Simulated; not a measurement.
## Molecular dynamics, with input and output: BCl2F (part 1 of 4)

The run: molecular dynamics of BCl2F. Method and program: RKS B3LYP/def2-SVP.

It belongs to a series of runs on one base structure; here: dynamics from the start.

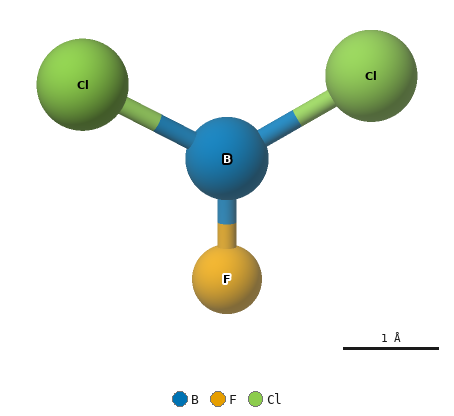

Fig. 1: The input geometry (ball-and-stick view, seen at a tilt).

The input
```yaml
crystal:
  periodic: [false, false, false]
  atoms:
    - { symbol: B, position_ang: [0.0, 0.0, -0.037186] }
    - { symbol: F, position_ang: [0.0, 0.0, 1.276763] }
    - { symbol: Cl, position_ang: [1.530146, 0.0, -0.889789] }
    - { symbol: Cl, position_ang: [-1.530146, 0.0, -0.889789] }
basis:
  gaussian: { orbitals: def2-SVP }
hamiltonian:
  xc: b3lyp
md:
  timestep: 2.0
  n_steps: 250
  ensemble: nvt_nose_hoover
  temperature: 200.0
  initial_velocities: maxwell_boltzmann
  seed: 107723
  nose_hoover: { tau: 300.0, chain_length: 3 }
```

Command:
```bash
dft run input.yaml --threads 2 --pin off --max-ram 3072MiB --backend cpu --events-out ev --progress --plain --runs-dir out
```

The program's output
```
Engine: dft, x86_64-unknown-linux-gnu
Functional definition: B3LYP
  parameter a0 = 0.2
  parameter ax = 0.72
  parameter ac = 0.81
  exchange = (1 - a0 - ax)*slater_x + ax*b88_x + a0*exact_x
  correlation = (1 - ac)*vwn_rpa_c + ac*lyp_c
648 factors; integrals over basis functions are off by at most 6.1e-4 eV
mean field evaluation 1: about -28431.5766 eV, gradient 2.6e1 eV
mean field evaluation 2: about -28430.0433 eV, gradient 4.2e1 eV
mean field evaluation 4: about -28432.6260 eV, gradient 3.8e-1 eV
mean field evaluation 8: about -28432.6671 eV, gradient 6.4e-2 eV
mean field evaluation 16: about -28432.6671 eV, gradient 3.5e-6 eV
mean field -28432.66713416 eV, -1044.8812448266 hartree, gradient 3.5e-6 eV, S^2 0.000000; 0 other end points of the search recorded, 0 dependent functions left out
the calculation of the forces begins
reference -28432.66731588 eV, -1044.8812515045 hartree; 24, 24 occupied and 40, 40 virtual orbitals, 648 factors
md step     0: t =     0.00 fs  T =   200.0 K  F+E_penalty+E_count = -28432.66713416 eV  E_kin = 0.051704 eV  conserved = -28432.61543017 eV  (27 SCF iters)
these checks for a lower state are left out or cut short: starts, cluster_reference, orbital_swaps, neighbouring_geometries, increment
648 factors; integrals over basis functions are off by at most 6.0e-4 eV
mean field -28432.66453973 eV, -1044.8811494827 hartree, gradient 1.2e-5 eV, S^2 0.000000; 0 other end points of the search recorded, 0 dependent functions left out
the calculation of the forces begins
reference -28432.66472135 eV, -1044.8811561572 hartree; 24, 24 occupied and 40, 40 virtual orbitals, 648 factors
md step     1: t =     2.00 fs  T =   190.4 K  F+E_penalty+E_count = -28432.66453973 eV  E_kin = 0.049210 eV  conserved = -28432.61532945 eV  (29 SCF iters)
[... from here on the SCF iterations and repeated set-up lines of each step are left out, up to the last step ...]
md step     2: t =     4.00 fs  T =   166.9 K  F+E_penalty+E_count = -28432.65824715 eV  E_kin = 0.043137 eV  conserved = -28432.61511090 eV  (30 SCF iters)
md step     3: t =     6.00 fs  T =   141.5 K  F+E_penalty+E_count = -28432.65154391 eV  E_kin = 0.036591 eV  conserved = -28432.61495418 eV  (30 SCF iters)
md step     4: t =     8.00 fs  T =   123.2 K  F+E_penalty+E_count = -28432.64681692 eV  E_kin = 0.031855 eV  conserved = -28432.61496448 eV  (30 SCF iters)
md step     5: t =    10.00 fs  T =   111.8 K  F+E_penalty+E_count = -28432.64397694 eV  E_kin = 0.028905 eV  conserved = -28432.61507743 eV  (30 SCF iters)
md step     6: t =    12.00 fs  T =   101.4 K  F+E_penalty+E_count = -28432.64136148 eV  E_kin = 0.026215 eV  conserved = -28432.61515508 eV  (30 SCF iters)
md step     7: t =    14.00 fs  T =    87.7 K  F+E_penalty+E_count = -28432.63777936 eV  E_kin = 0.022662 eV  conserved = -28432.61512997 eV  (30 SCF iters)
md step     8: t =    16.00 fs  T =    71.8 K  F+E_penalty+E_count = -28432.63357956 eV  E_kin = 0.018558 eV  conserved = -28432.61503797 eV  (30 SCF iters)
md step     9: t =    18.00 fs  T =    58.8 K  F+E_penalty+E_count = -28432.63015107 eV  E_kin = 0.015212 eV  conserved = -28432.61496006 eV  (30 SCF iters)
md step    10: t =    20.00 fs  T =    53.2 K  F+E_penalty+E_count = -28432.62867918 eV  E_kin = 0.013748 eV  conserved = -28432.61495669 eV  (30 SCF iters)
md step    11: t =    22.00 fs  T =    55.0 K  F+E_penalty+E_count = -28432.62920991 eV  E_kin = 0.014215 eV  conserved = -28432.61502640 eV  (30 SCF iters)
md step    12: t =    24.00 fs  T =    60.4 K  F+E_penalty+E_count = -28432.63068982 eV  E_kin = 0.015626 eV  conserved = -28432.61510269 eV  (30 SCF iters)
md step    13: t =    26.00 fs  T =    65.5 K  F+E_penalty+E_count = -28432.63199010 eV  E_kin = 0.016928 eV  conserved = -28432.61510900 eV  (30 SCF iters)
md step    14: t =    28.00 fs  T =    69.7 K  F+E_penalty+E_count = -28432.63301661 eV  E_kin = 0.018023 eV  conserved = -28432.61505060 eV  (30 SCF iters)
md step    15: t =    30.00 fs  T =    75.9 K  F+E_penalty+E_count = -28432.63458511 eV  E_kin = 0.019625 eV  conserved = -28432.61502936 eV  (30 SCF iters)
md step    16: t =    32.00 fs  T =    84.7 K  F+E_penalty+E_count = -28432.63693607 eV  E_kin = 0.021900 eV  conserved = -28432.61512016 eV  (30 SCF iters)
md step    17: t =    34.00 fs  T =    91.1 K  F+E_penalty+E_count = -28432.63869417 eV  E_kin = 0.023542 eV  conserved = -28432.61525305 eV  (30 SCF iters)
md step    18: t =    36.00 fs  T =    88.0 K  F+E_penalty+E_count = -28432.63790295 eV  E_kin = 0.022741 eV  conserved = -28432.61528167 eV  (26 SCF iters)
md step    19: t =    38.00 fs  T =    74.1 K  F+E_penalty+E_count = -28432.63416039 eV  E_kin = 0.019147 eV  conserved = -28432.61515072 eV  (29 SCF iters)
md step    20: t =    40.00 fs  T =    56.7 K  F+E_penalty+E_count = -28432.62944982 eV  E_kin = 0.014650 eV  conserved = -28432.61495193 eV  (30 SCF iters)
md step    21: t =    42.00 fs  T =    46.9 K  F+E_penalty+E_count = -28432.62678974 eV  E_kin = 0.012122 eV  conserved = -28432.61483287 eV  (22 SCF iters)
md step    22: t =    44.00 fs  T =    51.5 K  F+E_penalty+E_count = -28432.62800235 eV  E_kin = 0.013306 eV  conserved = -28432.61487514 eV  (23 SCF iters)
md step    23: t =    46.00 fs  T =    68.1 K  F+E_penalty+E_count = -28432.63245486 eV  E_kin = 0.017613 eV  conserved = -28432.61503810 eV  (30 SCF iters)
md step    24: t =    48.00 fs  T =    87.8 K  F+E_penalty+E_count = -28432.63767443 eV  E_kin = 0.022703 eV  conserved = -28432.61519102 eV  (30 SCF iters)
md step    25: t =    50.00 fs  T =   102.0 K  F+E_penalty+E_count = -28432.64134466 eV  E_kin = 0.026382 eV  conserved = -28432.61521192 eV  (30 SCF iters)
md step    26: t =    52.00 fs  T =   109.6 K  F+E_penalty+E_count = -28432.64314417 eV  E_kin = 0.028334 eV  conserved = -28432.61509385 eV  (30 SCF iters)
md step    27: t =    54.00 fs  T =   116.8 K  F+E_penalty+E_count = -28432.64482430 eV  E_kin = 0.030183 eV  conserved = -28432.61496350 eV  (30 SCF iters)
md step    28: t =    56.00 fs  T =   130.4 K  F+E_penalty+E_count = -28432.64831500 eV  E_kin = 0.033720 eV  conserved = -28432.61495963 eV  (30 SCF iters)
md step    29: t =    58.00 fs  T =   150.9 K  F+E_penalty+E_count = -28432.65367538 eV  E_kin = 0.039002 eV  conserved = -28432.61508826 eV  (30 SCF iters)
md step    30: t =    60.00 fs  T =   171.1 K  F+E_penalty+E_count = -28432.65898189 eV  E_kin = 0.044224 eV  conserved = -28432.61523139 eV  (29 SCF iters)
md step    31: t =    62.00 fs  T =   183.0 K  F+E_penalty+E_count = -28432.66205228 eV  E_kin = 0.047306 eV  conserved = -28432.61528442 eV  (29 SCF iters)
md step    32: t =    64.00 fs  T =   183.4 K  F+E_penalty+E_count = -28432.66204216 eV  E_kin = 0.047407 eV  conserved = -28432.61524056 eV  (29 SCF iters)
md step    33: t =    66.00 fs  T =   174.5 K  F+E_penalty+E_count = -28432.65960428 eV  E_kin = 0.045114 eV  conserved = -28432.61516143 eV  (29 SCF iters)
md step    34: t =    68.00 fs  T =   160.8 K  F+E_penalty+E_count = -28432.65595919 eV  E_kin = 0.041582 eV  conserved = -28432.61511170 eV  (29 SCF iters)
md step    35: t =    70.00 fs  T =   145.3 K  F+E_penalty+E_count = -28432.65187967 eV  E_kin = 0.037556 eV  conserved = -28432.61511559 eV  (30 SCF iters)
md step    36: t =    72.00 fs  T =   127.7 K  F+E_penalty+E_count = -28432.64731903 eV  E_kin = 0.033023 eV  conserved = -28432.61514042 eV  (30 SCF iters)
md step    37: t =    74.00 fs  T =   107.2 K  F+E_penalty+E_count = -28432.64194971 eV  E_kin = 0.027726 eV  conserved = -28432.61511499 eV  (27 SCF iters)
md step    38: t =    76.00 fs  T =    85.7 K  F+E_penalty+E_count = -28432.63623452 eV  E_kin = 0.022158 eV  conserved = -28432.61500652 eV  (30 SCF iters)
md step    39: t =    78.00 fs  T =    69.3 K  F+E_penalty+E_count = -28432.63184664 eV  E_kin = 0.017916 eV  conserved = -28432.61489312 eV  (30 SCF iters)
md step    40: t =    80.00 fs  T =    64.0 K  F+E_penalty+E_count = -28432.63045719 eV  E_kin = 0.016542 eV  conserved = -28432.61490671 eV  (24 SCF iters)
md step    41: t =    82.00 fs  T =    68.8 K  F+E_penalty+E_count = -28432.63182397 eV  E_kin = 0.017781 eV  conserved = -28432.61506492 eV  (30 SCF iters)
md step    42: t =    84.00 fs  T =    75.1 K  F+E_penalty+E_count = -28432.63357559 eV  E_kin = 0.019411 eV  conserved = -28432.61522058 eV  (30 SCF iters)
md step    43: t =    86.00 fs  T =    74.5 K  F+E_penalty+E_count = -28432.63337614 eV  E_kin = 0.019247 eV  conserved = -28432.61522045 eV  (30 SCF iters)
md step    44: t =    88.00 fs  T =    66.7 K  F+E_penalty+E_count = -28432.63119591 eV  E_kin = 0.017254 eV  conserved = -28432.61506855 eV  (30 SCF iters)
md step    45: t =    90.00 fs  T =    60.1 K  F+E_penalty+E_count = -28432.62928632 eV  E_kin = 0.015535 eV  conserved = -28432.61491123 eV  (30 SCF iters)
md step    46: t =    92.00 fs  T =    63.1 K  F+E_penalty+E_count = -28432.63000593 eV  E_kin = 0.016303 eV  conserved = -28432.61489503 eV  (30 SCF iters)
md step    47: t =    94.00 fs  T =    76.5 K  F+E_penalty+E_count = -28432.63359507 eV  E_kin = 0.019782 eV  conserved = -28432.61504403 eV  (30 SCF iters)
md step    48: t =    96.00 fs  T =    92.1 K  F+E_penalty+E_count = -28432.63778388 eV  E_kin = 0.023817 eV  conserved = -28432.61524488 eV  (31 SCF iters)
md step    49: t =    98.00 fs  T =    98.7 K  F+E_penalty+E_count = -28432.63950660 eV  E_kin = 0.025504 eV  conserved = -28432.61533586 eV  (29 SCF iters)
md step    50: t =   100.00 fs  T =    90.9 K  F+E_penalty+E_count = -28432.63735466 eV  E_kin = 0.023505 eV  conserved = -28432.61523874 eV  (31 SCF iters)
md step    51: t =   102.00 fs  T =    74.1 K  F+E_penalty+E_count = -28432.63275623 eV  E_kin = 0.019163 eV  conserved = -28432.61503235 eV  (31 SCF iters)
md step    52: t =   104.00 fs  T =    59.6 K  F+E_penalty+E_count = -28432.62880171 eV  E_kin = 0.015398 eV  conserved = -28432.61488406 eV  (30 SCF iters)
md step    53: t =   106.00 fs  T =    55.6 K  F+E_penalty+E_count = -28432.62775542 eV  E_kin = 0.014385 eV  conserved = -28432.61488770 eV  (30 SCF iters)
md step    54: t =   108.00 fs  T =    62.7 K  F+E_penalty+E_count = -28432.62962820 eV  E_kin = 0.016197 eV  conserved = -28432.61498708 eV  (30 SCF iters)
md step    55: t =   110.00 fs  T =    75.4 K  F+E_penalty+E_count = -28432.63294640 eV  E_kin = 0.019482 eV  conserved = -28432.61506706 eV  (31 SCF iters)
md step    56: t =   112.00 fs  T =    89.1 K  F+E_penalty+E_count = -28432.63645793 eV  E_kin = 0.023042 eV  conserved = -28432.61507565 eV  (26 SCF iters)
md step    57: t =   114.00 fs  T =   103.1 K  F+E_penalty+E_count = -28432.63997218 eV  E_kin = 0.026655 eV  conserved = -28432.61504404 eV  (30 SCF iters)
md step    58: t =   116.00 fs  T =   118.8 K  F+E_penalty+E_count = -28432.64393885 eV  E_kin = 0.030715 eV  conserved = -28432.61503001 eV  (30 SCF iters)
md step    59: t =   118.00 fs  T =   136.9 K  F+E_penalty+E_count = -28432.64855767 eV  E_kin = 0.035390 eV  conserved = -28432.61506694 eV  (30 SCF iters)
md step    60: t =   120.00 fs  T =   155.2 K  F+E_penalty+E_count = -28432.65324795 eV  E_kin = 0.040114 eV  conserved = -28432.61514132 eV  (30 SCF iters)
md step    61: t =   122.00 fs  T =   169.4 K  F+E_penalty+E_count = -28432.65686708 eV  E_kin = 0.043799 eV  conserved = -28432.61519610 eV  (30 SCF iters)
md step    62: t =   124.00 fs  T =   176.7 K  F+E_penalty+E_count = -28432.65859443 eV  E_kin = 0.045678 eV  conserved = -28432.61517365 eV  (30 SCF iters)
md step    63: t =   126.00 fs  T =   178.2 K  F+E_penalty+E_count = -28432.65877543 eV  E_kin = 0.046078 eV  conserved = -28432.61508830 eV  (30 SCF iters)
md step    64: t =   128.00 fs  T =   178.4 K  F+E_penalty+E_count = -28432.65865064 eV  E_kin = 0.046132 eV  conserved = -28432.61504486 eV  (31 SCF iters)
md step    65: t =   130.00 fs  T =   179.2 K  F+E_penalty+E_count = -28432.65880170 eV  E_kin = 0.046337 eV  conserved = -28432.61512720 eV  (29 SCF iters)
md step    66: t =   132.00 fs  T =   176.0 K  F+E_penalty+E_count = -28432.65797581 eV  E_kin = 0.045504 eV  conserved = -28432.61527045 eV  (29 SCF iters)
md step    67: t =   134.00 fs  T =   161.2 K  F+E_penalty+E_count = -28432.65406277 eV  E_kin = 0.041680 eV  conserved = -28432.61531209 eV  (30 SCF iters)
md step    68: t =   136.00 fs  T =   132.8 K  F+E_penalty+E_count = -28432.64647026 eV  E_kin = 0.034341 eV  conserved = -28432.61517348 eV  (30 SCF iters)
md step    69: t =   138.00 fs  T =    98.6 K  F+E_penalty+E_count = -28432.63729623 eV  E_kin = 0.025488 eV  conserved = -28432.61494377 eV  (30 SCF iters)
md step    70: t =   140.00 fs  T =    71.3 K  F+E_penalty+E_count = -28432.63002128 eV  E_kin = 0.018432 eV  conserved = -28432.61479212 eV  (24 SCF iters)
md step    71: t =   142.00 fs  T =    59.6 K  F+E_penalty+E_count = -28432.62696136 eV  E_kin = 0.015395 eV  conserved = -28432.61482304 eV  (23 SCF iters)
md step    72: t =   144.00 fs  T =    61.8 K  F+E_penalty+E_count = -28432.62766904 eV  E_kin = 0.015980 eV  conserved = -28432.61499713 eV  (30 SCF iters)
md step    73: t =   146.00 fs  T =    68.5 K  F+E_penalty+E_count = -28432.62950858 eV  E_kin = 0.017705 eV  conserved = -28432.61516735 eV  (30 SCF iters)
md step    74: t =   148.00 fs  T =    70.1 K  F+E_penalty+E_count = -28432.62988553 eV  E_kin = 0.018114 eV  conserved = -28432.61519594 eV  (26 SCF iters)
md step    75: t =   150.00 fs  T =    64.7 K  F+E_penalty+E_count = -28432.62832162 eV  E_kin = 0.016731 eV  conserved = -28432.61507510 eV  (30 SCF iters)
md step    76: t =   152.00 fs  T =    58.7 K  F+E_penalty+E_count = -28432.62657048 eV  E_kin = 0.015173 eV  conserved = -28432.61493793 eV  (30 SCF iters)
md step    77: t =   154.00 fs  T =    59.3 K  F+E_penalty+E_count = -28432.62665320 eV  E_kin = 0.015327 eV  conserved = -28432.61492211 eV  (30 SCF iters)
md step    78: t =   156.00 fs  T =    67.5 K  F+E_penalty+E_count = -28432.62882558 eV  E_kin = 0.017455 eV  conserved = -28432.61502651 eV  (30 SCF iters)
md step    79: t =   158.00 fs  T =    77.9 K  F+E_penalty+E_count = -28432.63154890 eV  E_kin = 0.020139 eV  conserved = -28432.61513584 eV  (29 SCF iters)
md step    80: t =   160.00 fs  T =    84.3 K  F+E_penalty+E_count = -28432.63315677 eV  E_kin = 0.021802 eV  conserved = -28432.61516096 eV  (29 SCF iters)
md step    81: t =   162.00 fs  T =    85.1 K  F+E_penalty+E_count = -28432.63321690 eV  E_kin = 0.021998 eV  conserved = -28432.61511010 eV  (29 SCF iters)
md step    82: t =   164.00 fs  T =    82.8 K  F+E_penalty+E_count = -28432.63247005 eV  E_kin = 0.021400 eV  conserved = -28432.61504677 eV  (30 SCF iters)
md step    83: t =   166.00 fs  T =    80.9 K  F+E_penalty+E_count = -28432.63187970 eV  E_kin = 0.020918 eV  conserved = -28432.61502296 eV  (30 SCF iters)
md step    84: t =   168.00 fs  T =    80.9 K  F+E_penalty+E_count = -28432.63181194 eV  E_kin = 0.020912 eV  conserved = -28432.61504574 eV  (30 SCF iters)
md step    85: t =   170.00 fs  T =    81.5 K  F+E_penalty+E_count = -28432.63192069 eV  E_kin = 0.021078 eV  conserved = -28432.61507521 eV  (30 SCF iters)
md step    86: t =   172.00 fs  T =    81.4 K  F+E_penalty+E_count = -28432.63178361 eV  E_kin = 0.021055 eV  conserved = -28432.61505007 eV  (30 SCF iters)
md step    87: t =   174.00 fs  T =    82.4 K  F+E_penalty+E_count = -28432.63183506 eV  E_kin = 0.021298 eV  conserved = -28432.61494895 eV  (30 SCF iters)
md step    88: t =   176.00 fs  T =    90.1 K  F+E_penalty+E_count = -28432.63363152 eV  E_kin = 0.023293 eV  conserved = -28432.61484698 eV  (30 SCF iters)
md step    89: t =   178.00 fs  T =   109.9 K  F+E_penalty+E_count = -28432.63867174 eV  E_kin = 0.028421 eV  conserved = -28432.61487298 eV  (23 SCF iters)
md step    90: t =   180.00 fs  T =   140.1 K  F+E_penalty+E_count = -28432.64650308 eV  E_kin = 0.036208 eV  conserved = -28432.61506208 eV  (30 SCF iters)
md step    91: t =   182.00 fs  T =   169.9 K  F+E_penalty+E_count = -28432.65425539 eV  E_kin = 0.043921 eV  conserved = -28432.61528143 eV  (29 SCF iters)
md step    92: t =   184.00 fs  T =   187.3 K  F+E_penalty+E_count = -28432.65862646 eV  E_kin = 0.048432 eV  conserved = -28432.61535064 eV  (26 SCF iters)
md step    93: t =   186.00 fs  T =   188.5 K  F+E_penalty+E_count = -28432.65856555 eV  E_kin = 0.048724 eV  conserved = -28432.61521944 eV  (29 SCF iters)
md step    94: t =   188.00 fs  T =   180.4 K  F+E_penalty+E_count = -28432.65604168 eV  E_kin = 0.046629 eV  conserved = -28432.61500896 eV  (29 SCF iters)
md step    95: t =   190.00 fs  T =   174.6 K  F+E_penalty+E_count = -28432.65422658 eV  E_kin = 0.045131 eV  conserved = -28432.61490250 eV  (31 SCF iters)
md step    96: t =   192.00 fs  T =   177.0 K  F+E_penalty+E_count = -28432.65472121 eV  E_kin = 0.045746 eV  conserved = -28432.61499245 eV  (29 SCF iters)
md step    97: t =   194.00 fs  T =   182.5 K  F+E_penalty+E_count = -28432.65615383 eV  E_kin = 0.047186 eV  conserved = -28432.61520181 eV  (29 SCF iters)
md step    98: t =   196.00 fs  T =   179.7 K  F+E_penalty+E_count = -28432.65535102 eV  E_kin = 0.046463 eV  conserved = -28432.61534175 eV  (29 SCF iters)
md step    99: t =   198.00 fs  T =   160.8 K  F+E_penalty+E_count = -28432.65018252 eV  E_kin = 0.041567 eV  conserved = -28432.61527608 eV  (29 SCF iters)
md step   100: t =   200.00 fs  T =   129.1 K  F+E_penalty+E_count = -28432.64159449 eV  E_kin = 0.033378 eV  conserved = -28432.61505552 eV  (29 SCF iters)
md step   101: t =   202.00 fs  T =    96.6 K  F+E_penalty+E_count = -28432.63286025 eV  E_kin = 0.024968 eV  conserved = -28432.61487067 eV  (31 SCF iters)
md step   102: t =   204.00 fs  T =    73.6 K  F+E_penalty+E_count = -28432.62678144 eV  E_kin = 0.019019 eV  conserved = -28432.61484788 eV  (30 SCF iters)
md step   103: t =   206.00 fs  T =    62.0 K  F+E_penalty+E_count = -28432.62378686 eV  E_kin = 0.016025 eV  conserved = -28432.61493387 eV  (23 SCF iters)
md step   104: t =   208.00 fs  T =    57.5 K  F+E_penalty+E_count = -28432.62262334 eV  E_kin = 0.014871 eV  conserved = -28432.61500171 eV  (29 SCF iters)
md step   105: t =   210.00 fs  T =    56.2 K  F+E_penalty+E_count = -28432.62221244 eV  E_kin = 0.014536 eV  conserved = -28432.61500082 eV  (30 SCF iters)
md step   106: t =   212.00 fs  T =    57.7 K  F+E_penalty+E_count = -28432.62248193 eV  E_kin = 0.014911 eV  conserved = -28432.61497254 eV  (30 SCF iters)
md step   107: t =   214.00 fs  T =    63.1 K  F+E_penalty+E_count = -28432.62381188 eV  E_kin = 0.016321 eV  conserved = -28432.61497432 eV  (30 SCF iters)
md step   108: t =   216.00 fs  T =    72.3 K  F+E_penalty+E_count = -28432.62615146 eV  E_kin = 0.018703 eV  conserved = -28432.61502533 eV  (31 SCF iters)
md step   109: t =   218.00 fs  T =    82.3 K  F+E_penalty+E_count = -28432.62868905 eV  E_kin = 0.021276 eV  conserved = -28432.61509853 eV  (30 SCF iters)
md step   110: t =   220.00 fs  T =    88.7 K  F+E_penalty+E_count = -28432.63027158 eV  E_kin = 0.022943 eV  conserved = -28432.61513575 eV  (27 SCF iters)
md step   111: t =   222.00 fs  T =    89.6 K  F+E_penalty+E_count = -28432.63031906 eV  E_kin = 0.023168 eV  conserved = -28432.61508688 eV  (29 SCF iters)
md step   112: t =   224.00 fs  T =    87.7 K  F+E_penalty+E_count = -28432.62957039 eV  E_kin = 0.022665 eV  conserved = -28432.61497135 eV  (30 SCF iters)
md step   113: t =   226.00 fs  T =    89.1 K  F+E_penalty+E_count = -28432.62973801 eV  E_kin = 0.023038 eV  conserved = -28432.61489644 eV  (30 SCF iters)
md step   114: t =   228.00 fs  T =    97.7 K  F+E_penalty+E_count = -28432.63189211 eV  E_kin = 0.025268 eV  conserved = -28432.61496112 eV  (30 SCF iters)
md step   115: t =   230.00 fs  T =   109.9 K  F+E_penalty+E_count = -28432.63503199 eV  E_kin = 0.028399 eV  conserved = -28432.61512699 eV  (29 SCF iters)
md step   116: t =   232.00 fs  T =   116.5 K  F+E_penalty+E_count = -28432.63667790 eV  E_kin = 0.030111 eV  conserved = -28432.61523444 eV  (30 SCF iters)
md step   117: t =   234.00 fs  T =   111.8 K  F+E_penalty+E_count = -28432.63522866 eV  E_kin = 0.028909 eV  conserved = -28432.61516359 eV  (30 SCF iters)
md step   118: t =   236.00 fs  T =    99.9 K  F+E_penalty+E_count = -28432.63175669 eV  E_kin = 0.025815 eV  conserved = -28432.61495147 eV  (30 SCF iters)
md step   119: t =   238.00 fs  T =    92.4 K  F+E_penalty+E_count = -28432.62947176 eV  E_kin = 0.023876 eV  conserved = -28432.61475812 eV  (30 SCF iters)
md step   120: t =   240.00 fs  T =   100.1 K  F+E_penalty+E_count = -28432.63130772 eV  E_kin = 0.025889 eV  conserved = -28432.61473518 eV  (23 SCF iters)
md step   121: t =   242.00 fs  T =   124.6 K  F+E_penalty+E_count = -28432.63761232 eV  E_kin = 0.032205 eV  conserved = -28432.61490662 eV  (23 SCF iters)
md step   122: t =   244.00 fs  T =   156.2 K  F+E_penalty+E_count = -28432.64578415 eV  E_kin = 0.040370 eV  conserved = -28432.61514326 eV  (30 SCF iters)
md step   123: t =   246.00 fs  T =   181.7 K  F+E_penalty+E_count = -28432.65222599 eV  E_kin = 0.046970 eV  conserved = -28432.61526341 eV  (30 SCF iters)
```

The B3LYP/def2-SVP dynamics run behind this (4 atoms in its input) took 7.2 min on 2 threads of Intel Xeon Platinum 8259CL (Skylake/Cascade Lake), with a peak memory of 0.14 GiB. The host was shared, so the time is rough. The program was a development build.
